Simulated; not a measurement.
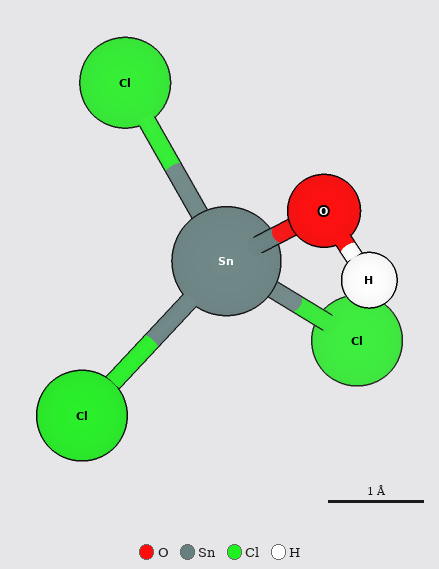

Figure 1. The starting structure (ball-and-stick view, seen at a tilt). Sticks mark near contacts. Bond lengths as drawn: Cl–Sn 2.28 to 2.30 Å, H–O 0.96 Å and O–Sn 1.93 Å.

**Run report: SnHCl3O, geometry relaxation**

System: SnHCl3O.
Method: HF/STO-3G, RHF.

The geometry comes from this level: PBE0-D4/def2-TZVP.

**Input**
```yaml
crystal:
  periodic: [false, false, false]
  atoms:
    - symbol: O
      position_ang: [-0.674300, 0.477500, 1.363600]
    - symbol: Sn
      position_ang: [0.251900, -0.201000, -0.189900]
    - symbol: Cl
      position_ang: [1.931200, -1.529700, 0.595300]
    - symbol: Cl
      position_ang: [-1.175400, -1.411300, -1.519500]
    - symbol: Cl
      position_ang: [1.105000, 1.525900, -1.439200]
    - symbol: H
      position_ang: [-1.396100, 1.074500, 1.143600]
basis:
  gaussian: {orbitals: STO-3G}
hamiltonian: {xc: hf}
relax: {f_tol: 0.002}
output: {orbitals: {seedname: orbitals}}
```

Hardware: 1 thread of Arm Neoverse V1, 112 GiB of memory available, shared host.

Run as:
```bash
dft run run.yaml --threads 1 --pin off --max-ram 3480MiB --events-out events.jsonl --progress --plain --runs-dir runs
```

**Output**
```
The last accepted step is kept in runs//last_step.txt (removed where the run ends without a failure and the disk answers)
Functional definition: HF
  name "HF"
  exchange = exact_x
  correlation = 0
822 factors; integrals over basis functions are off by at most 8.6e-6 eV
mean field evaluation 1: about -201407.4863 eV, gradient 2.4e1 eV
mean field evaluation 2: about -201407.5374 eV, gradient 2.5e1 eV
mean field evaluation 4: about -201410.4843 eV, gradient 1.4e0 eV
mean field evaluation 8: about -201410.4949 eV, gradient 2.7e-5 eV
mean field -201410.49489189 eV, -7401.6991663404 hartree, gradient 1.0e-5 eV, S^2 0.000000; 0 other end points of the search recorded, 0 dependent functions left out
the calculation of the forces begins
reference -201410.49489189 eV, -7401.6991663404 hartree; 55, 55 occupied and 5, 5 virtual orbitals, 822 factors
relax step   1: F+E_penalty+E_count = -201410.49489189 eV  Δ(F+E_penalty+E_count) = +0.000e0 eV  max|allowed force component| = 1.584e0 eV/Å  Δτ_max = 0.0000 Å  (25 SCF iters, accepted)
these checks for a lower state are left out or cut short: starts, cluster_reference, orbital_swaps, neighbouring_geometries, increment
822 factors; integrals over basis functions are off by at most 9.6e-6 eV
mean field evaluation 16: about -201410.5301 eV, gradient 5.2e-4 eV
mean field -201410.53014682 eV, -7401.7004619350 hartree, gradient 9.2e-6 eV, S^2 0.000000; 0 other end points of the search recorded, 0 dependent functions left out
the calculation of the forces begins
reference -201410.53014682 eV, -7401.7004619350 hartree; 55, 55 occupied and 5, 5 virtual orbitals, 822 factors
relax step   2: F+E_penalty+E_count = -201410.53014682 eV  Δ(F+E_penalty+E_count) = -3.525e-2 eV  max|allowed force component| = 2.148e-1 eV/Å  Δτ_max = 0.0352 Å  (24 SCF iters, accepted)
these checks for a lower state are left out or cut short: starts, cluster_reference, orbital_swaps, neighbouring_geometries, increment
822 factors; integrals over basis functions are off by at most 9.3e-6 eV
mean field -201410.53188238 eV, -7401.7005257157 hartree, gradient 1.1e-5 eV, S^2 0.000000; 0 other end points of the search recorded, 0 dependent functions left out
the calculation of the forces begins
reference -201410.53188238 eV, -7401.7005257157 hartree; 55, 55 occupied and 5, 5 virtual orbitals, 822 factors
relax step   3: F+E_penalty+E_count = -201410.53188238 eV  Δ(F+E_penalty+E_count) = -1.736e-3 eV  max|allowed force component| = 3.507e-2 eV/Å  Δτ_max = 0.0113 Å  (24 SCF iters, accepted)
these checks for a lower state are left out or cut short: starts, cluster_reference, orbital_swaps, neighbouring_geometries, increment
822 factors; integrals over basis functions are off by at most 9.3e-6 eV
mean field evaluation 32: about -201410.5319 eV, gradient 1.1e-5 eV
mean field -201410.53193914 eV, -7401.7005278016 hartree, gradient 1.1e-5 eV, S^2 0.000000; 0 other end points of the search recorded, 0 dependent functions left out
the calculation of the forces begins
reference -201410.53193914 eV, -7401.7005278016 hartree; 55, 55 occupied and 5, 5 virtual orbitals, 822 factors
relax step   4: F+E_penalty+E_count = -201410.53193914 eV  Δ(F+E_penalty+E_count) = -5.676e-5 eV  max|allowed force component| = 3.815e-3 eV/Å  Δτ_max = 0.0032 Å  (25 SCF iters, accepted)
these checks for a lower state are left out or cut short: starts, cluster_reference, orbital_swaps, neighbouring_geometries, increment
822 factors; integrals over basis functions are off by at most 9.3e-6 eV
mean field -201410.53194478 eV, -7401.7005280087 hartree, gradient 1.1e-5 eV, S^2 0.000000; 0 other end points of the search recorded, 0 dependent functions left out
the calculation of the forces begins
reference -201410.53194478 eV, -7401.7005280087 hartree; 55, 55 occupied and 5, 5 virtual orbitals, 822 factors
relax step   5: F+E_penalty+E_count = -201410.53194478 eV  Δ(F+E_penalty+E_count) = -5.633e-6 eV  max|allowed force component| = 7.632e-4 eV/Å  Δτ_max = 0.0045 Å  (25 SCF iters, accepted)
these checks for a lower state are left out or cut short: starts, cluster_reference, orbital_swaps, neighbouring_geometries, increment
822 factors; integrals over basis functions are off by at most 9.3e-6 eV
mean field -201410.53194670 eV, -7401.7005280793 hartree, gradient 1.1e-5 eV, S^2 0.000000; 0 other end points of the search recorded, 0 dependent functions left out
the calculation of the forces begins
reference -201410.53194670 eV, -7401.7005280793 hartree; 55, 55 occupied and 5, 5 virtual orbitals, 822 factors
relax step   6: F+E_penalty+E_count = -201410.53194670 eV  Δ(F+E_penalty+E_count) = -1.922e-6 eV  max|allowed force component| = 1.952e-3 eV/Å  Δτ_max = 0.0058 Å  (25 SCF iters, accepted)
```

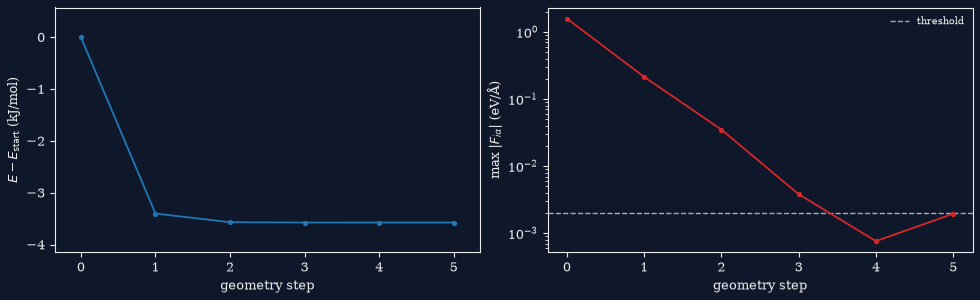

Figure 2. Progress of the relaxation, step by step (the first geometry is step 0 here and step 1 in the log).

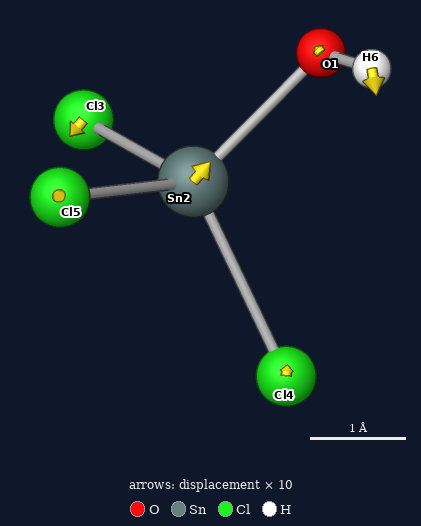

Figure 3. The starting structure with the displacements as yellow arrows, magnified 10 times (ball-and-stick view, seen at a tilt). The two geometries are laid on each other by the best rigid fit. The atom that moves furthest after the best rigid fit is H6 (0.031 Å). Largest moves by element: H 0.031 Å, Sn 0.030 Å, Cl 0.024 Å, O 0.011 Å. Distances before and after: O1–Sn2 1.932 → 1.902 Å, O1–H6 0.962 → 0.984 Å, Sn2–Cl3 2.281 → 2.293 Å. The energy falls by 3.58 kJ/mol in 5 geometry steps. Largest force component: 1.6 eV/Å at the start, 0.002 eV/Å at the end. (Atoms are counted from 1 in the order of the input.)

```
822 factors; integrals over basis functions are off by at most 9.3e-6 eV
mean field -201410.53194670 eV, -7401.7005280793 hartree, gradient 1.1e-5 eV, S^2 0.000000; 1 other end points of the search recorded, 0 dependent functions left out
the calculation of the forces begins
reference -201410.53194670 eV, -7401.7005280793 hartree; 55, 55 occupied and 5, 5 virtual orbitals, 822 factors
Total energy: -201410.53194670 eV, -7401.7005280793 hartree
Atom 0 at    -0.665087     0.478895     1.369015 Å, force    -0.001731     0.001569     0.001952 eV/Å
Atom 1 at     0.239266    -0.188236    -0.165930 Å, force     0.001535    -0.001530    -0.000709 eV/Å
Atom 2 at     1.940286    -1.535798     0.574423 Å, force    -0.000459     0.000486     0.000236 eV/Å
Atom 3 at    -1.172619    -1.406454    -1.507621 Å, force    -0.000542     0.000224    -0.000549 eV/Å
Atom 4 at     1.111365     1.517974    -1.433186 Å, force    -0.000290     0.000466    -0.000371 eV/Å
Atom 5 at    -1.410911     1.069518     1.117199 Å, force     0.001487    -0.001215    -0.000558 eV/Å
Dipole moment:    -0.390363     0.298989     0.254612 e Å
```

**Trajectory as extended XYZ (Å, eV, eV/Å), 6 frames, from step=1 to step=6**
```
6
Properties=species:S:1:pos:R:3:forces:R:3 step=1 energy=-201410.49489
O    -0.6743    0.4775    1.3636    1.5845  -1.2814  -0.1298
Sn    0.2519   -0.2010   -0.1899   -0.7481   0.5669   0.7159
Cl    1.9312   -1.5297    0.5953    0.1763  -0.1370   0.0254
Cl   -1.1754   -1.4113   -1.5195    0.0264  -0.0288  -0.0317
Cl    1.1050    1.5259   -1.4392    0.0368  -0.0189  -0.0319
H    -1.3961    1.0745    1.1436   -1.0759   0.8991  -0.5480
6
Properties=species:S:1:pos:R:3:forces:R:3 step=2 energy=-201410.53015
O    -0.6647    0.4698    1.3733   -0.1421   0.1150   0.0207
Sn    0.2320   -0.1858   -0.1652    0.2148  -0.1659  -0.1013
Cl    1.9367   -1.5329    0.5791   -0.0453   0.0361  -0.0317
Cl   -1.1705   -1.4090   -1.5121   -0.0085   0.0083   0.0054
Cl    1.1058    1.5195   -1.4328   -0.0103   0.0055   0.0062
H    -1.3969    1.0743    1.1116   -0.0086   0.0010   0.1007
6
Properties=species:S:1:pos:R:3:forces:R:3 step=3 energy=-201410.53188
O    -0.6701    0.4752    1.3687   -0.0179   0.0153  -0.0049
Sn    0.2388   -0.1910   -0.1646   -0.0121   0.0099   0.0045
Cl    1.9425   -1.5373    0.5726   -0.0070   0.0053   0.0030
Cl   -1.1699   -1.4093   -1.5093   -0.0022  -0.0042  -0.0011
Cl    1.1065    1.5187   -1.4300    0.0041   0.0030  -0.0013
H    -1.4055    1.0796    1.1165    0.0351  -0.0293  -0.0001
6
Properties=species:S:1:pos:R:3:forces:R:3 step=4 energy=-201410.53194
O    -0.6685    0.4746    1.3691    0.0013  -0.0003  -0.0038
Sn    0.2381   -0.1901   -0.1659   -0.0031   0.0029   0.0006
Cl    1.9403   -1.5357    0.5744    0.0024  -0.0019   0.0011
Cl   -1.1707   -1.4097   -1.5097    0.0006   0.0012   0.0005
Cl    1.1075    1.5194   -1.4309   -0.0006  -0.0014   0.0004
H    -1.4044    1.0774    1.1168   -0.0006  -0.0005   0.0012
6
Properties=species:S:1:pos:R:3:forces:R:3 step=5 energy=-201410.53194
O    -0.6670    0.4765    1.3690    0.0005  -0.0001   0.0001
Sn    0.2386   -0.1893   -0.1659    0.0000   0.0001   0.0000
Cl    1.9404   -1.5358    0.5746    0.0001  -0.0001   0.0001
Cl   -1.1716   -1.4081   -1.5088   -0.0001   0.0000  -0.0001
Cl    1.1090    1.5187   -1.4319    0.0003   0.0000  -0.0003
H    -1.4072    1.0739    1.1169   -0.0008   0.0000   0.0002
6
Properties=species:S:1:pos:R:3:forces:R:3 step=6 energy=-201410.53195
O    -0.6651    0.4789    1.3690   -0.0017   0.0016   0.0020
Sn    0.2393   -0.1882   -0.1659    0.0015  -0.0015  -0.0007
Cl    1.9403   -1.5358    0.5744   -0.0005   0.0005   0.0002
Cl   -1.1726   -1.4065   -1.5076   -0.0005   0.0002  -0.0005
Cl    1.1114    1.5180   -1.4332   -0.0003   0.0005  -0.0004
H    -1.4109    1.0695    1.1172    0.0015  -0.0012  -0.0006
```

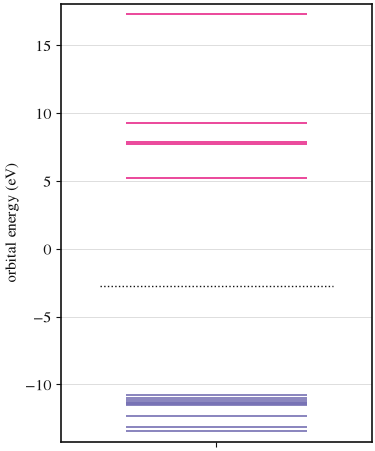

Figure 4. Orbital energies near the frontier; the dotted line parts filled from empty levels, and levels within 0.02 eV of each other stand side by side. Highest filled −10.76 eV, lowest empty 5.22 eV, 15.98 eV apart.

**Summary**

```csv
quantity,value
outcome,converged
total energy,−7401.700528 hartree
basis functions,60
largest force,0.003 eV/Å
SCF solution under orbital rotations,stable
HOMO,−10.76 eV
LUMO,5.22 eV
dipole moment,2.66 D
wall time,19 s
peak memory,0.17 GiB
```
